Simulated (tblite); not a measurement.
**Run report: C$_{5}$H$_{4}$BrF$_{3}$, geometry relaxation**

System: C$_{5}$H$_{4}$BrF$_{3}$.
Method: GFN2-xTB geometry optimisation, gas phase (tblite 0.8.0).

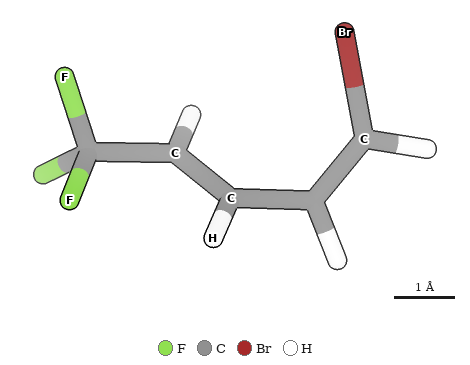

*The starting structure (stick view, seen at a tilt).*

## Input
```
{"job": {"xc": "GFN2-xTB", "basis": "xTB", "kind": "relax"}, "charge": 0, "multiplicity": 1}
F      2.378000     0.971600    -1.193600
C      2.180700     0.345000    -0.017500
F      2.559800     1.202800     0.971800
F      3.063200    -0.684000     0.020900
C      0.787500    -0.138200     0.190900
C     -0.219900     0.022100    -0.696900
C     -1.558300    -0.470200    -0.506800
C     -2.382400    -0.217600     0.522100
Br    -2.072400     0.844500     2.001400
H      0.620000    -0.651600     1.128800
H     -0.028700     0.504800    -1.654100
H     -1.938700    -1.085700    -1.322700
H     -3.393200    -0.643000     0.537900
```

The first line tells a small driver script what to run in tblite; the rest is the geometry in Å.

Hardware: 1 CPU thread, shared host.

Run as:
```bash
OMP_NUM_THREADS=1 python <driver script> task.json out
```

## Log
```
step      E/eV     max force
  0    -842.86714    1.611
  1    -842.91096    1.158
  2    -842.92783    0.243
  3    -842.93107    0.189
  4    -842.93412    0.178
  5    -842.93595    0.167
  6    -842.93920    0.135
  7    -842.94208    0.134
  8    -842.94425    0.124
  9    -842.94616    0.131
 10    -842.94850    0.121
 11    -842.95076    0.132
 12    -842.95255    0.110
 13    -842.95393    0.100
 14    -842.95510    0.088
 15    -842.95600    0.077
 16    -842.95670    0.078
 17    -842.95752    0.090
 18    -842.95871    0.105
 19    -842.96029    0.107
 20    -842.96195    0.115
 21    -842.96349    0.118
 22    -842.96505    0.101
 23    -842.96690    0.115
 24    -842.96870    0.106
 25    -842.96996    0.105
 26    -842.97094    0.110
 27    -842.97207    0.111
 28    -842.97335    0.094
 29    -842.97444    0.064
 30    -842.97513    0.080
 31    -842.97556    0.070
 32    -842.97592    0.043
 33    -842.97621    0.038
 34    -842.97621    0.038
 35    -842.97630    0.024
 36    -842.97643    0.027
 37    -842.97650    0.031
 38    -842.97671    0.043
 39    -842.97687    0.042
 40    -842.97703    0.032
 41    -842.97718    0.035
 42    -842.97737    0.037
 43    -842.97760    0.044
 44    -842.97787    0.051
 45    -842.97815    0.048
 46    -842.97842    0.047
 47    -842.97867    0.044
 48    -842.97884    0.033
 49    -842.97896    0.026
 50    -842.97904    0.023
 51    -842.97909    0.021
 52    -842.97914    0.019
 53    -842.97918    0.021
 54    -842.97922    0.024
 55    -842.97928    0.022
 56    -842.97934    0.024
 57    -842.97941    0.018
 58    -842.97948    0.025
 59    -842.97957    0.028
 60    -842.97966    0.025
 61    -842.97974    0.027
 62    -842.97983    0.025
 63    -842.97993    0.029
 64    -842.98001    0.027
 65    -842.98009    0.026
 66    -842.98016    0.023
 67    -842.98025    0.030
 68    -842.98036    0.036
 69    -842.98043    0.025
 70    -842.98047    0.013
 71    -842.98049    0.016
 72    -842.98051    0.017
 73    -842.98053    0.016
 74    -842.98056    0.012
 75    -842.98058    0.011
 76    -842.98060    0.010
 77    -842.98062    0.012
 78    -842.98064    0.011
 79    -842.98065    0.009
 80    -842.98067    0.010
 81    -842.98068    0.012
 82    -842.98070    0.013
 83    -842.98072    0.011
 84    -842.98073    0.009
 85    -842.98075    0.010
 86    -842.98077    0.016
 87    -842.98080    0.018
 88    -842.98083    0.016
 89    -842.98086    0.015
 90    -842.98089    0.013
 91    -842.98091    0.015
 92    -842.98092    0.010
 93    -842.98093    0.005
 94    -842.98094    0.005
 95    -842.98094    0.006
 96    -842.98095    0.006
 97    -842.98096    0.006
 98    -842.98096    0.005
 99    -842.98097    0.005
100    -842.98097    0.007
101    -842.98098    0.008
102    -842.98099    0.009
103    -842.98101    0.012
104    -842.98103    0.015
105    -842.98106    0.017
106    -842.98110    0.016
107    -842.98114    0.018
108    -842.98118    0.021
109    -842.98124    0.028
110    -842.98131    0.026
111    -842.98137    0.020
112    -842.98142    0.025
113    -842.98145    0.018
114    -842.98150    0.021
115    -842.98156    0.017
116    -842.98162    0.011
117    -842.98164    0.014
118    -842.98166    0.020
119    -842.98168    0.015
120    -842.98173    0.011
121    -842.98174    0.011
122    -842.98175    0.006
123    -842.98175    0.004
124    -842.98176    0.003
```

## Trajectory as extended XYZ (Å, eV, eV/Å), 12 frames, from step=0 to step=124
```
13
Properties=species:S:1:pos:R:3:forces:R:3 step=0 energy=-842.86714
F     2.3780    0.9716   -1.1936   -0.0600  -0.1220   0.4140
C     2.1807    0.3450   -0.0175    0.2500   0.0850   0.1710
F     2.5598    1.2028    0.9718   -0.0930  -0.3510  -0.5650
F     3.0632   -0.6840    0.0209   -0.1670   0.3350  -0.0080
C     0.7875   -0.1382    0.1909   -1.2120   0.1650  -0.6650
C    -0.2199    0.0221   -0.6969    1.5130   0.0830   0.5470
C    -1.5583   -0.4702   -0.5068   -0.8070  -0.0330   0.5000
C    -2.3824   -0.2176    0.5221   -0.3840  -0.8820  -1.0050
Br   -2.0724    0.8445    2.0014    0.3380   0.3740   0.4090
H     0.6200   -0.6516    1.1288    0.1290   0.0870  -0.0410
H    -0.0287    0.5048   -1.6541    0.0480  -0.1030   0.1400
H    -1.9387   -1.0857   -1.3227   -0.0040   0.2030   0.1760
H    -3.3932   -0.6430    0.5379    0.4490   0.1580  -0.0730
13
Properties=species:S:1:pos:R:3:forces:R:3 step=11 energy=-842.95076
F     2.3335    0.9654   -1.1874   -0.0060   0.0060   0.0970
C     2.1593    0.3498   -0.0080   -0.0800  -0.0720  -0.0060
F     2.5588    1.2044    0.9481    0.0260  -0.0050  -0.0800
F     3.0293   -0.6788    0.0151    0.0450   0.0380   0.0050
C     0.7602   -0.1280    0.2200   -0.1110   0.0720  -0.0030
C    -0.2089    0.0169   -0.6780    0.0820  -0.0710  -0.0260
C    -1.5723   -0.4685   -0.5221    0.0550  -0.0380  -0.0250
C    -2.3907   -0.2543    0.4995    0.0370   0.0230  -0.0110
Br   -1.9649    0.8329    1.9781   -0.0120  -0.0210   0.0850
H     0.6236   -0.6196    1.1715   -0.0170   0.0300   0.0010
H     0.0131    0.4797   -1.6321   -0.0030  -0.0110  -0.0280
H    -1.9536   -1.0479   -1.3530    0.0100   0.0170  -0.0540
H    -3.3919   -0.6515    0.5304   -0.0260   0.0320   0.0450
13
Properties=species:S:1:pos:R:3:forces:R:3 step=22 energy=-842.96505
F     2.2893    0.9710   -1.1786    0.0890   0.0120  -0.0160
C     2.1395    0.3577    0.0043    0.0480  -0.0060  -0.0070
F     2.5696    1.2183    0.9403   -0.0580  -0.0030   0.0100
F     3.0102   -0.6695    0.0186    0.0570  -0.0240  -0.0300
C     0.7423   -0.1082    0.2375   -0.0300   0.0770   0.0580
C    -0.1927   -0.0205   -0.7009   -0.0570  -0.0260  -0.0380
C    -1.5633   -0.4684   -0.5422   -0.0700  -0.0110   0.0180
C    -2.3609   -0.2636    0.5011   -0.0350   0.0660   0.0050
Br   -1.9003    0.7422    2.0337   -0.0150  -0.0570  -0.0240
H     0.5643   -0.5430    1.2065    0.0620  -0.0010   0.0700
H     0.0559    0.3825   -1.6744    0.0000  -0.0200  -0.0300
H    -1.9734   -0.9947   -1.3948   -0.0440   0.0160  -0.0010
H    -3.3850   -0.6033    0.5310    0.0540  -0.0220  -0.0150
13
Properties=species:S:1:pos:R:3:forces:R:3 step=33 energy=-842.97621
F     2.3220    0.9850   -1.1753   -0.0010  -0.0100  -0.0280
C     2.1420    0.3669    0.0003    0.0360   0.0110   0.0050
F     2.5565    1.2207    0.9501    0.0080   0.0140   0.0060
F     3.0091   -0.6642    0.0235    0.0110  -0.0240  -0.0120
C     0.7369   -0.0785    0.2348    0.0170   0.0200   0.0230
C    -0.1894   -0.0620   -0.7195   -0.0240   0.0040  -0.0010
C    -1.5743   -0.4557   -0.5520   -0.0170  -0.0110   0.0140
C    -2.3590   -0.2614    0.5048   -0.0150  -0.0140   0.0070
Br   -1.8745    0.6268    2.0946   -0.0130   0.0000   0.0060
H     0.5641   -0.4303    1.2387   -0.0090  -0.0050   0.0190
H     0.0844    0.2514   -1.7195   -0.0070   0.0020  -0.0070
H    -2.0313   -0.9234   -1.4151    0.0170   0.0130  -0.0170
H    -3.3909   -0.5748    0.5167   -0.0010  -0.0020  -0.0130
13
Properties=species:S:1:pos:R:3:forces:R:3 step=45 energy=-842.97815
F     2.3222    0.9682   -1.1921   -0.0010  -0.0370   0.0080
C     2.1510    0.3659   -0.0059   -0.0070  -0.0090   0.0070
F     2.5886    1.2266    0.9269   -0.0240   0.0070   0.0050
F     3.0074   -0.6750    0.0210   -0.0060  -0.0030  -0.0290
C     0.7425   -0.0674    0.2473    0.0020   0.0360   0.0120
C    -0.1900   -0.0539   -0.7023    0.0180   0.0160   0.0020
C    -1.5746   -0.4516   -0.5442    0.0130  -0.0030  -0.0200
C    -2.3736   -0.2713    0.5037   -0.0010   0.0030  -0.0010
Br   -1.9083    0.6105    2.1000    0.0060   0.0060   0.0470
H     0.5721   -0.4134    1.2546    0.0140   0.0120  -0.0110
H     0.0776    0.2559   -1.7055    0.0260   0.0030   0.0070
H    -2.0148   -0.9072   -1.4216   -0.0280  -0.0210  -0.0120
H    -3.4044   -0.5869    0.5005   -0.0120  -0.0110  -0.0150
13
Properties=species:S:1:pos:R:3:forces:R:3 step=56 energy=-842.97934
F     2.3221    0.9476   -1.2074   -0.0030  -0.0120   0.0200
C     2.1527    0.3637   -0.0118   -0.0010  -0.0010   0.0200
F     2.6036    1.2308    0.9083    0.0130   0.0050  -0.0080
F     2.9970   -0.6870    0.0180    0.0050   0.0040   0.0000
C     0.7428   -0.0520    0.2580   -0.0130   0.0070  -0.0170
C    -0.1879   -0.0438   -0.6933   -0.0060  -0.0070   0.0010
C    -1.5726   -0.4440   -0.5427   -0.0050  -0.0040  -0.0060
C    -2.3784   -0.2768    0.5028   -0.0050   0.0020  -0.0100
Br   -1.9306    0.5874    2.1152    0.0060  -0.0070   0.0060
H     0.5757   -0.3889    1.2687    0.0070   0.0120  -0.0070
H     0.0896    0.2604   -1.6955   -0.0050  -0.0060  -0.0070
H    -2.0101   -0.8998   -1.4227    0.0010   0.0110  -0.0010
H    -3.4083   -0.5973    0.4846    0.0090  -0.0030   0.0080
13
Properties=species:S:1:pos:R:3:forces:R:3 step=67 energy=-842.98025
F     2.3305    0.9229   -1.2177    0.0120   0.0030   0.0090
C     2.1534    0.3639   -0.0115    0.0010  -0.0070   0.0000
F     2.6220    1.2377    0.8923   -0.0080   0.0210   0.0010
F     2.9808   -0.6998    0.0364    0.0040  -0.0110  -0.0060
C     0.7373   -0.0266    0.2620    0.0000  -0.0120   0.0000
C    -0.1875   -0.0379   -0.6954   -0.0170  -0.0090  -0.0190
C    -1.5733   -0.4328   -0.5481   -0.0130  -0.0040   0.0190
C    -2.3767   -0.2872    0.5029    0.0020   0.0090   0.0290
Br   -1.9289    0.5405    2.1358   -0.0070  -0.0090  -0.0130
H     0.5632   -0.3393    1.2790    0.0120   0.0080  -0.0060
H     0.0961    0.2410   -1.7031    0.0100   0.0000  -0.0010
H    -2.0158   -0.8715   -1.4341    0.0050   0.0090  -0.0050
H    -3.4055   -0.6105    0.4838   -0.0010   0.0010  -0.0090
13
Properties=species:S:1:pos:R:3:forces:R:3 step=78 energy=-842.98064
F     2.3427    0.9109   -1.2232   -0.0020  -0.0020  -0.0050
C     2.1557    0.3630   -0.0138    0.0000   0.0020  -0.0020
F     2.6213    1.2447    0.8845    0.0050   0.0090   0.0030
F     2.9784   -0.7038    0.0481    0.0020   0.0020   0.0010
C     0.7373   -0.0185    0.2595    0.0030  -0.0060   0.0080
C    -0.1879   -0.0392   -0.6976   -0.0010   0.0020  -0.0070
C    -1.5752   -0.4264   -0.5475   -0.0030   0.0010   0.0050
C    -2.3774   -0.2920    0.5063   -0.0010   0.0050   0.0100
Br   -1.9333    0.5123    2.1504    0.0040  -0.0060  -0.0050
H     0.5635   -0.3125    1.2817   -0.0020  -0.0050   0.0030
H     0.0988    0.2253   -1.7083    0.0060   0.0000  -0.0030
H    -2.0218   -0.8502   -1.4385   -0.0050  -0.0030  -0.0030
H    -3.4066   -0.6131    0.4804   -0.0070   0.0020  -0.0060
13
Properties=species:S:1:pos:R:3:forces:R:3 step=90 energy=-842.98089
F     2.3419    0.8965   -1.2318    0.0010  -0.0060   0.0020
C     2.1565    0.3645   -0.0149   -0.0040   0.0000   0.0040
F     2.6164    1.2621    0.8711   -0.0020  -0.0010  -0.0030
F     2.9850   -0.6965    0.0635    0.0000   0.0050   0.0000
C     0.7391   -0.0198    0.2616   -0.0040  -0.0100  -0.0040
C    -0.1859   -0.0465   -0.6962   -0.0030   0.0110   0.0030
C    -1.5762   -0.4235   -0.5475   -0.0010   0.0060  -0.0060
C    -2.3789   -0.2903    0.5064   -0.0010  -0.0120  -0.0050
Br   -1.9298    0.4814    2.1632    0.0060   0.0060   0.0060
H     0.5646   -0.3092    1.2848    0.0070   0.0010   0.0080
H     0.1043    0.2121   -1.7074   -0.0030   0.0000  -0.0050
H    -2.0293   -0.8321   -1.4426    0.0050   0.0000  -0.0010
H    -3.4122   -0.5983    0.4721   -0.0010   0.0020   0.0000
13
Properties=species:S:1:pos:R:3:forces:R:3 step=101 energy=-842.98098
F     2.3407    0.8871   -1.2359    0.0060  -0.0010   0.0040
C     2.1559    0.3635   -0.0152   -0.0010   0.0010   0.0020
F     2.6102    1.2696    0.8653    0.0020   0.0000  -0.0080
F     2.9891   -0.6929    0.0720   -0.0010   0.0020   0.0030
C     0.7395   -0.0234    0.2623   -0.0050   0.0030  -0.0030
C    -0.1863   -0.0458   -0.6948    0.0010  -0.0040   0.0000
C    -1.5772   -0.4208   -0.5485    0.0000   0.0010  -0.0030
C    -2.3796   -0.2908    0.5060    0.0020  -0.0060  -0.0030
Br   -1.9254    0.4731    2.1654   -0.0030   0.0030   0.0040
H     0.5675   -0.3106    1.2866   -0.0010  -0.0050   0.0000
H     0.1047    0.2120   -1.7061   -0.0010   0.0040  -0.0020
H    -2.0294   -0.8253   -1.4459   -0.0020   0.0020   0.0030
H    -3.4140   -0.5952    0.4712    0.0030   0.0010   0.0010
13
Properties=species:S:1:pos:R:3:forces:R:3 step=112 energy=-842.98142
F     2.3549    0.8213   -1.2586    0.0180   0.0000   0.0170
C     2.1566    0.3584   -0.0155    0.0030   0.0000  -0.0030
F     2.5838    1.3163    0.8245   -0.0030  -0.0110  -0.0180
F     3.0013   -0.6799    0.1416   -0.0070   0.0120  -0.0010
C     0.7407   -0.0333    0.2566   -0.0020   0.0030   0.0040
C    -0.1885   -0.0322   -0.6974   -0.0060  -0.0020   0.0000
C    -1.5796   -0.4067   -0.5511   -0.0060   0.0010   0.0000
C    -2.3761   -0.2977    0.5105   -0.0010   0.0110  -0.0070
Br   -1.9187    0.4456    2.1787    0.0070  -0.0080   0.0020
H     0.5701   -0.3406    1.2753   -0.0010  -0.0010   0.0040
H     0.1003    0.2439   -1.7046   -0.0110   0.0030   0.0020
H    -2.0390   -0.7915   -1.4535    0.0080  -0.0100   0.0030
H    -3.4101   -0.6031    0.4756    0.0020   0.0020  -0.0020
13
Properties=species:S:1:pos:R:3:forces:R:3 step=124 energy=-842.98176
F     2.3776    0.7519   -1.2787   -0.0010   0.0010   0.0010
C     2.1580    0.3544   -0.0170    0.0000  -0.0010   0.0010
F     2.5591    1.3625    0.7763    0.0000  -0.0010  -0.0010
F     3.0092   -0.6635    0.2135   -0.0010   0.0010   0.0010
C     0.7415   -0.0388    0.2514    0.0000   0.0000  -0.0010
C    -0.1919   -0.0198   -0.6983    0.0010   0.0000   0.0010
C    -1.5836   -0.3929   -0.5533    0.0000  -0.0010   0.0010
C    -2.3760   -0.3012    0.5128    0.0020   0.0000  -0.0010
Br   -1.9072    0.3983    2.1966    0.0020   0.0010   0.0000
H     0.5743   -0.3606    1.2665   -0.0010   0.0010  -0.0030
H     0.0925    0.2722   -1.7022   -0.0020  -0.0010   0.0010
H    -2.0462   -0.7613   -1.4609    0.0000   0.0010   0.0000
H    -3.4117   -0.6007    0.4755    0.0010   0.0000  -0.0010
```

## Results in brief

| quantity | value |
| --- | --- |
| outcome | converged |
| total energy | −842.9818 eV |
| wall time | 1.2 s |
| peak memory | 0.2 GiB |

Hardware used: one thread of AMD EPYC 7B13. The machine was shared with other jobs.
